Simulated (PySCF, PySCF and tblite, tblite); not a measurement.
# C8H7F: a path driven as rotation about a bond, and NMR exchange

How fast is rotation about a bond in C8H7F (`C=C(F)C=C=CC#CC`), and when do the exchanging lines merge?

Programs: PySCF 2.14.0 with density-fitted response routines of our own, and tblite 0.8.0. All values are computed, except where a source is named. Atoms count from 0 throughout.

## Step 1: The starting structure

16 atoms, charge 0, multiplicity 1; geometry from: force field or distance geometry start.

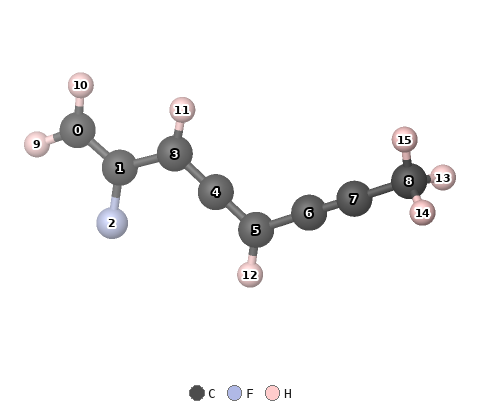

The starting geometry (carbon dark grey, fluorine light blue, hydrogen pink), atoms numbered.

## Step 2: GFN2-xTB relaxation, start minimum

Job settings and geometry (Å):

```
{"job": {"xc": "GFN2-xTB", "basis": "xTB", "kind": "relax"}, "charge": 0, "multiplicity": 1}
C     -3.908100     0.240300    -1.213000
C     -2.968700     0.239300    -0.285700
F     -3.327900     0.369000     1.019200
C     -1.561000     0.095400    -0.564200
C     -0.662400     0.082800     0.392100
C      0.228400     0.081100     1.323500
C      1.598100    -0.064300     0.970600
C      2.761900    -0.188800     0.687400
C      4.170500    -0.350300     0.327500
H     -4.959500     0.357500    -0.917700
H     -3.695500     0.136000    -2.268800
H     -1.248200    -0.026900    -1.585400
H     -0.055600     0.192500     2.376100
H      4.527300    -1.351200     0.573700
H      4.781000     0.386300     0.866200
H      4.312100    -0.189800    -0.734000
```

Run with:

```console
OMP_NUM_THREADS=1 python ens_run.py task.json out
```

The driver reads the study from task.json and runs its stages one after another.

The program printed:

```text
step      E/eV     max force
  0    -685.63884    2.170
  1    -685.67939    1.804
  2    -685.71904    1.260
  3    -685.75331    1.340
  4    -685.86184    2.599
  5    -685.95237    4.748
  6    -686.20296    3.037
  7    -686.35927    1.031
  8    -686.56730    1.356
  9    -686.69203    1.796
 10    -686.81718    1.416
 11    -686.91262    0.967
 12    -686.96440    0.795
 13    -687.01445    0.736
 14    -687.06647    0.551
 15    -687.10846    0.456
 16    -687.13306    0.392
 17    -687.15021    0.460
 18    -687.17069    0.380
 19    -687.20010    0.459
 20    -687.22519    0.476
 21    -687.25431    0.448
 22    -687.28069    0.459
 23    -687.30611    0.344
 24    -687.33107    0.453
 25    -687.35208    0.445
 26    -687.36732    0.366
 27    -687.37930    0.804
 28    -687.39227    0.414
 29    -687.40713    0.533
 30    -687.44187    0.803
 31    -687.46078    0.682
 32    -687.48524    0.388
 33    -687.50514    0.486
 34    -687.52390    0.561
 35    -687.54496    0.471
 36    -687.56025    0.356
 37    -687.57528    0.518
 38    -687.59442    0.532
 39    -687.62330    0.405
 40    -687.64991    0.541
 41    -687.66368    0.486
 42    -687.66939    0.307
 43    -687.67924    0.193
 44    -687.68490    0.196
 45    -687.69426    0.219
 46    -687.70437    0.316
 47    -687.71177    0.246
 48    -687.71693    0.257
 49    -687.72135    0.186
 50    -687.72488    0.161
 51    -687.72982    0.135
 52    -687.73172    0.107
 53    -687.73432    0.142
 54    -687.73684    0.151
 55    -687.74102    0.183
 56    -687.74656    0.222
 57    -687.75402    0.240
 58    -687.76176    0.268
 59    -687.76875    0.211
 60    -687.77545    0.275
 61    -687.78018    0.253
 62    -687.78174    0.239
 63    -687.78503    0.142
 64    -687.78642    0.093
 65    -687.78761    0.096
 66    -687.78827    0.133
 67    -687.78898    0.074
 68    -687.78972    0.048
 69    -687.79018    0.066
 70    -687.79074    0.073
 71    -687.79137    0.123
 72    -687.79206    0.060
 73    -687.79262    0.052
 74    -687.79300    0.058
 75    -687.79330    0.047
 76    -687.79362    0.041
 77    -687.79385    0.030
 78    -687.79400    0.027
 79    -687.79410    0.024
 80    -687.79420    0.024
 81    -687.79428    0.021
 82    -687.79435    0.021
 83    -687.79442    0.022
 84    -687.79452    0.022
 85    -687.79464    0.026
 86    -687.79479    0.026
 87    -687.79493    0.025
 88    -687.79509    0.033
 89    -687.79528    0.037
 90    -687.79549    0.035
 91    -687.79567    0.031
 92    -687.79579    0.026
 93    -687.79589    0.026
 94    -687.79599    0.026
 95    -687.79612    0.030
 96    -687.79624    0.029
 97    -687.79636    0.029
 98    -687.79650    0.028
 99    -687.79665    0.036
100    -687.79680    0.028
101    -687.79690    0.018
102    -687.79697    0.025
103    -687.79702    0.020
104    -687.79708    0.019
105    -687.79714    0.021
106    -687.79722    0.032
107    -687.79731    0.044
108    -687.79743    0.044
109    -687.79756    0.026
110    -687.79768    0.022
111    -687.79776    0.029
112    -687.79782    0.030
113    -687.79786    0.016
114    -687.79790    0.016
115    -687.79793    0.020
116    -687.79798    0.030
117    -687.79805    0.033
118    -687.79814    0.028
119    -687.79823    0.020
120    -687.79832    0.033
121    -687.79841    0.037
122    -687.79850    0.036
123    -687.79859    0.023
124    -687.79868    0.019
125    -687.79877    0.045
126    -687.79887    0.030
127    -687.79897    0.036
128    -687.79904    0.043
129    -687.79909    0.017
130    -687.79913    0.018
131    -687.79916    0.012
132    -687.79918    0.012
133    -687.79920    0.011
134    -687.79922    0.020
135    -687.79924    0.012
136    -687.79926    0.011
137    -687.79927    0.010
138    -687.79928    0.011
139    -687.79929    0.008
140    -687.79930    0.005
141    -687.79930    0.005
142    -687.79930    0.002
```

The energy fell by 2.160 eV, and the atoms moved 0.97 Å (root mean square).

## Step 3: Relaxed scan, rotation

Job settings and geometry (Å):

```
{"job": {"xc": "GFN2-xTB", "basis": "xTB", "coordinate": [["t", [0, 1, 3, 4], 0.25], ["t", [0, 1, 3, 11], 0.25], ["t", [2, 1, 3, 4], 0.25], ["t", [2, 1, 3, 11], 0.25]], "kind": "drive"}, "charge": 0, "multiplicity": 1}
C     -3.685611     0.701715    -1.247821
C     -2.645713     0.547711    -0.437477
F     -2.287444     1.571021     0.373383
C     -1.819641    -0.640932    -0.317194
C     -0.800758    -0.737634     0.492540
C      0.210651    -0.811305     1.309899
C      1.530664    -0.457795     0.948616
C      2.658122    -0.157271     0.658397
C      4.013454     0.203314     0.312553
H     -4.240490     1.621764    -1.269271
H     -3.996709    -0.089348    -1.902757
H     -2.105992    -1.468859    -0.952571
H      0.071280    -1.164543     2.326235
H      4.685068    -0.632155     0.511517
H      4.332818     1.060467     0.905718
H      4.072701     0.462793    -0.744274
```

The program printed:

```text
point  coordinate     E/eV
  0    104.100     -687.77941
  1    118.900     -687.73691
  2    133.900     -687.67629
  3    149.000     -687.61924
  4    164.200     -687.58386
  5    179.500     -687.57264
  6    194.700     -687.59827
  7    209.900     -687.64104
  8    224.900     -687.69987
  9    239.800     -687.75058
 10    254.600     -687.78495
 11    269.400     -687.79853
```

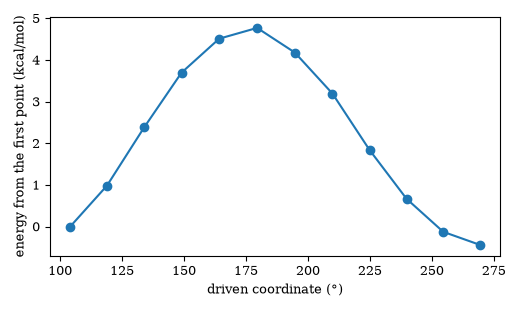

Energy along the scan.

## Step 4: Nudged elastic band, leg 1

The job, as its differences from that of step 3:

```diff
@@ -1,2 +1,2 @@
-{"job": {"xc": "GFN2-xTB", "basis": "xTB", "coordinate": [["t", [0, 1, 3, 4], 0.25], ["t", [0, 1, 3, 11], 0.25], ["t", [2, 1, 3, 4], 0.25], ["t", [2, 1, 3, 11], 0.25]], "kind": "drive"}, "charge": 0, "multiplicity": 1}
+{"job": {"xc": "GFN2-xTB", "basis": "xTB", "kind": "neb"}, "charge": 0, "multiplicity": 1}
 C     -3.685611     0.701715    -1.247821
```

The program printed:

```text
image   E - E0 / eV
  0       0.0000
  1       0.0684
  2       0.1959
  3       0.2204
  4       0.1110
  5       0.0223
  6      -0.0002
```

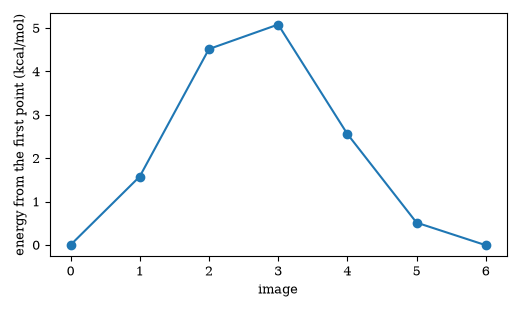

Energy along the band.

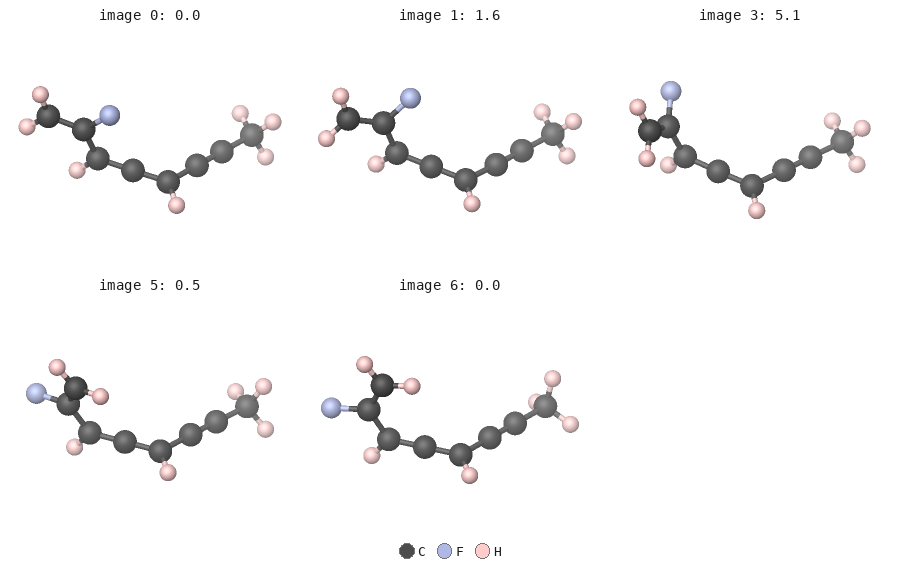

Images along the band, with energies in kcal/mol.

## Step 5: Saddle search, leg 1

Job settings and geometry (Å):

```
{"job": {"xc": "GFN2-xTB", "basis": "xTB", "kind": "saddle"}, "charge": 0, "multiplicity": 1}
C     -3.673136     0.749745    -0.491880
C     -2.506765     0.554258    -1.074728
F     -2.039353     1.466748    -1.964295
C     -1.615887    -0.613485    -0.914807
C     -0.798993    -0.774926     0.079535
C      0.076395    -0.938227     1.033055
C      1.411679    -0.494210     0.894106
C      2.551418    -0.148266     0.729354
C      3.924205     0.254793     0.531748
H     -4.260559     1.626492    -0.698434
H     -4.066066     0.029302     0.199567
H     -1.657963    -1.342901    -1.717035
H     -0.180260    -1.442707     1.956829
H      4.592224    -0.577136     0.755949
H      4.170340     1.091498     1.185363
H      4.072720     0.559021    -0.504326
```

The program printed:

```text
step      E/eV     max force
  0    -687.57893   0.0287
  1    -687.57779   0.0526
  2    -687.57466   0.1622
  3    -687.57738   0.0300
  4    -687.57616   0.0481
  5    -687.57510   0.0773
  6    -687.57523   0.0267
  7    -687.57523   0.0047
  8    -687.57523   0.0017
lowest wavenumbers (cm-1): -67.1 6.1 45.8 86.6 122.9 227.5
```

Point group C1; 1 imaginary mode, 67i cm⁻¹, carried by F2, C0, H10. Steps downhill from it reached both ends.

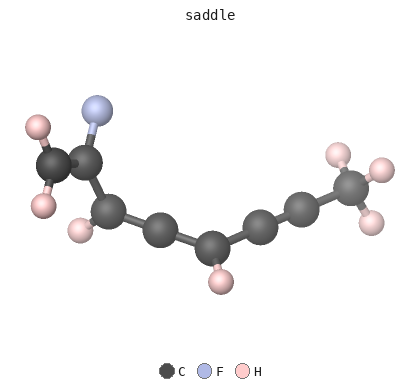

The saddle point.

## Step 6: Shieldings, start: PBE0/pcSseg-1

Job settings and geometry (Å):

```
{"job": {"kind": "nmr", "xc": "PBE0", "basis": "pcSseg-1", "pop": false}, "charge": 0, "multiplicity": 1}
C     -3.685611     0.701715    -1.247821
C     -2.645713     0.547711    -0.437477
F     -2.287444     1.571021     0.373383
C     -1.819641    -0.640932    -0.317194
C     -0.800758    -0.737634     0.492540
C      0.210651    -0.811305     1.309899
C      1.530664    -0.457795     0.948616
C      2.658122    -0.157271     0.658397
C      4.013454     0.203314     0.312553
H     -4.240490     1.621764    -1.269271
H     -3.996709    -0.089348    -1.902757
H     -2.105992    -1.468859    -0.952571
H      0.071280    -1.164543     2.326235
H      4.685068    -0.632155     0.511517
H      4.332818     1.060467     0.905718
H      4.072701     0.462793    -0.744274
```

The program printed:

```text
coarse grid: 14120 points
cycle   1  E = -408.1114328590  dE =  1.423e+00  |g| = 5.645e-01  |ddm| = 4.269e+00
cycle   2  E = -408.0812614020  dE =  3.017e-02  |g| = 7.118e-01  |ddm| = 1.195e+00
cycle   3  E = -408.1763350891  dE = -9.507e-02  |g| = 1.285e-01  |ddm| = 6.784e-01
cycle   4  E = -408.1801025626  dE = -3.767e-03  |g| = 4.856e-02  |ddm| = 1.748e-01
cycle   5  E = -408.1806281208  dE = -5.256e-04  |g| = 2.063e-02  |ddm| = 5.578e-02
cycle   6  E = -408.1807141962  dE = -8.608e-05  |g| = 6.751e-03  |ddm| = 2.068e-02
cycle   7  E = -408.1807244539  dE = -1.026e-05  |g| = 2.573e-03  |ddm| = 6.921e-03
cycle   8  E = -408.1807260510  dE = -1.597e-06  |g| = 5.803e-04  |ddm| = 2.400e-03
final grid: 138872 points
cycle   9  E = -408.2438061350  dE = -3.699e-05  |g| = 7.467e-03  |ddm| = 6.281e-02
cycle  10  E = -408.2438037809  dE =  2.354e-06  |g| = 8.805e-03  |ddm| = 1.483e-02
cycle  11  E = -408.2438193360  dE = -1.556e-05  |g| = 1.597e-03  |ddm| = 7.328e-03
cycle  12  E = -408.2438198036  dE = -4.676e-07  |g| = 2.417e-04  |ddm| = 1.552e-03
cycle  13  E = -408.2438198111  dE = -7.479e-09  |g| = 1.668e-04  |ddm| = 2.849e-04
cycle  14  E = -408.2438198171  dE = -5.972e-09  |g| = 5.020e-05  |ddm| = 1.393e-04
cycle  15  E = -408.2438198177  dE = -5.732e-10  |g| = 1.377e-05  |ddm| = 4.683e-05
converged SCF energy = -408.2438198177

GIAO shielding tensors (ppm)
atom      isotropic    diamagn.    paramagn.     s11        s22        s33       span
  0 C       87.073     257.096    -170.022     -7.751    110.149    158.822    166.573
  1 C       18.148     246.120    -227.973    -88.705     65.061     78.087    166.792
  2 F      274.829     478.968    -204.139    170.653    288.830    365.004    194.352
  3 C       91.193     265.130    -173.936     17.251    113.582    142.747    125.496
  4 C      -46.585     263.070    -309.656    -59.701    -44.483    -35.571     24.130
  5 C       99.193     266.636    -167.443     16.040    119.020    162.520    146.480
  6 C      111.459     257.202    -145.743     25.351     30.253    278.774    253.423
  7 C       85.211     269.077    -183.866     17.778     18.818    219.038    201.260
  8 C      180.971     253.872     -72.901    173.300    174.785    194.830     21.530
  9 H       26.742      28.597      -1.855     23.996     25.107     31.123      7.127
 10 H       27.132      30.489      -3.358     24.915     25.927     30.553      5.638
 11 H       25.709      32.921      -7.212     23.007     26.123     27.996      4.988
 12 H       25.699      29.247      -3.548     22.118     26.732     28.248      6.130
 13 H       29.514      26.167       3.347     24.515     27.718     36.310     11.795
 14 H       29.492      28.088       1.405     24.494     27.756     36.228     11.734
 15 H       29.560      31.734      -2.174     24.519     27.985     36.176     11.657
```

Run time: 41 s. Hardware: 1 thread of AMD EPYC, shared host; peak memory 0.84 GiB.

In short: HOMO -6.88 eV, LUMO -0.97 eV; dipole 1.54 D.

(Part 1 of 2 ends here.)
